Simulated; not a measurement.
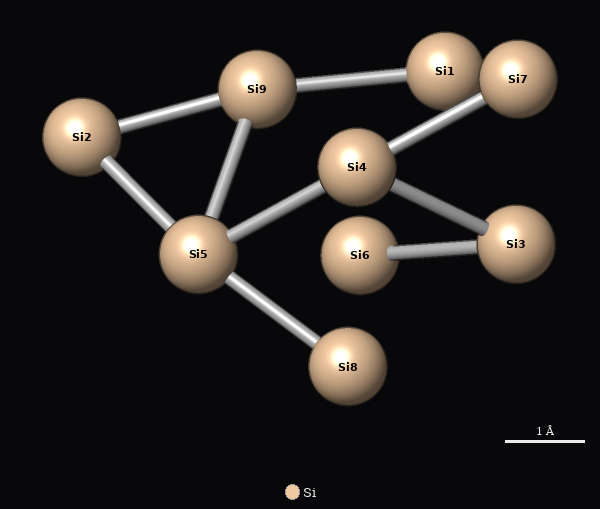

**Figure 1.** The input geometry of run A (ball-and-stick view, seen at a tilt; atoms are numbered from 1 in the order of the input).

# What a change does: single-point calculation on Si$_{9}$

System: Si$_{9}$.
Method of run A: RKS r2SCAN-D4/def2-TZVP.

The geometry comes from this level: PBE-D4/def2-SVP. Text and figures count atoms from 1; the logs count them from 0 in places.

### Input, run A
```yaml
crystal:
  periodic: [false, false, false]
  atoms:
    - {symbol: Si, position_ang: [0.793948, 1.162777, 1.623502]}
    - {symbol: Si, position_ang: [-0.601297, -3.281264, 0.945907]}
    - {symbol: Si, position_ang: [-0.129999, 2.281414, -0.514654]}
    - {symbol: Si, position_ang: [0.925170, 0.034369, -0.772494]}
    - {symbol: Si, position_ang: [-0.797079, -1.709833, -0.840334]}
    - {symbol: Si, position_ang: [-1.491979, 0.487770, 0.515904]}
    - {symbol: Si, position_ang: [2.337866, 1.859265, -0.282707]}
    - {symbol: Si, position_ang: [-1.313680, 0.336267, -2.014527]}
    - {symbol: Si, position_ang: [0.277050, -1.170756, 1.339401]}
basis:
  gaussian: {orbitals: def2-TZVP, initial_orbitals: start.molden}
hamiltonian: {xc: r2scan, dispersion: d4}
scf: {omitted_lower_state_checks: [starts]}
output: {orbitals: {seedname: orbitals}}
```

Command:
```bash
dft run in.yaml --threads 4 --pin off --events-out ev --progress --plain --max-ram 6963MiB
```

Hardware: 4 threads of Arm Neoverse V2, 23 GiB of memory available, shared host.

### Output (run A)
```
Functional definition: r2SCAN
  parameter k0 = 0.174
  parameter k1 = 0.065
  parameter a1 = 4.9479
  exchange = r2scan_x(k0 = k0, k1 = k1, a1 = a1)
  correlation = r2scan_c
these checks for a lower state are left out or cut short: starts
2268 factors; their error is unknown
mean field evaluation 1: about -70891.6283 eV, gradient 1.2e1 eV
mean field evaluation 2: about -70891.7291 eV, gradient 2.0e-1 eV
mean field evaluation 4: about -70891.6719 eV, gradient 1.1e-3 eV
mean field -70891.67192850 eV, -2605.2208912714 hartree, gradient 2.4e-5 eV, S^2 0.000000; 0 other end points of the search recorded, 0 dependent functions left out
reference -70891.67194050 eV, -2605.2208917122 hartree; 63, 63 occupied and 270, 270 virtual orbitals, 2268 factors
Total energy: -70891.87242557 eV, -2605.2282594029 hartree
Checks for a lower state left out: starts
```

For run B the input was changed thus:
```diff
+magnetization: {spin_polarized: true, initial_magnetization: 2}
```

How does run B compare with run A?

With the same method and basis, run B lies 10.1 kcal/mol higher. The HOMO goes from −4.79 to −4.36 eV. The LUMO goes from −4.14 to −4.56 eV. Where the LUMO lies below the HOMO, the two belong to different spins, or the levels aren't filled from the bottom. On the same kind of shared host run B took about 3.3 times as long.

### Output (run B)
```
Functional definition: r2SCAN
  parameter k0 = 0.174
  parameter k1 = 0.065
  parameter a1 = 4.9479
  exchange = r2scan_x(k0 = k0, k1 = k1, a1 = a1)
  correlation = r2scan_c
these checks for a lower state are left out or cut short: starts
2268 factors; their error is unknown
mean field evaluation 1: about -70891.1911 eV, gradient 8.7e0 eV
mean field evaluation 2: about -70891.2902 eV, gradient 2.1e-1 eV
mean field evaluation 4: about -70891.2359 eV, gradient 2.2e-2 eV
mean field evaluation 8: about -70891.2359 eV, gradient 1.9e-5 eV
mean field -70891.23592222 eV, -2605.2048683362 hartree, gradient 5.6e-6 eV, S^2 2.039538; 0 other end points of the search recorded, 0 dependent functions left out
reference -70891.23593981 eV, -2605.2048689826 hartree; 64, 62 occupied and 269, 271 virtual orbitals, 2268 factors
Total energy: -70891.43642489 eV, -2605.2122366733 hartree
Checks for a lower state left out: starts
```

### The two runs side by side

```csv
quantity,run A,run B
outcome,converged,converged
total energy (hartree),−2605.228259,−2605.212237
HOMO (eV),−4.79,−4.36
LUMO (eV),−4.14,−4.56
basis functions,333,333
⟨S²⟩,–,2.040
wall time (shared host),14 s,47 s
```
